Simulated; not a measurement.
# 1T-CoCl₂ 3 layers from above and from the side

1T-CoCl₂ 3 layers; a = 3.394 Å in the plane. This is the relaxed structure, by PBE with D3(BJ) dispersion.

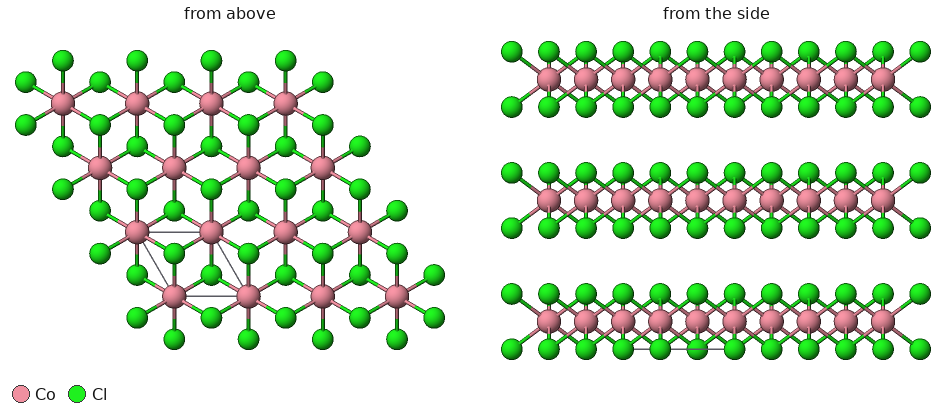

Three layers lie on one another. The gap between them, from the highest nuclei of one to the lowest of the next, measures 3.01 Å, and no bonds cross it. The closest atoms on its two sides are 3.59 Å apart. Each Co has six Cl neighbours, 2.33–2.34 Å away, at the corners of an octahedron. Seen from above, the upper and lower neighbours of Co show at different places, turned by about 60°, which tells the octahedron from a prism.

Measured cost: 3.5 min on 4 threads of Intel Xeon Platinum 8488C (Sapphire Rapids), shared host (cell relaxation, PBE-D3(BJ), spin-polarised, CoCl2, 9 atoms, k-mesh 12×12×1, cutoff 420 eV).
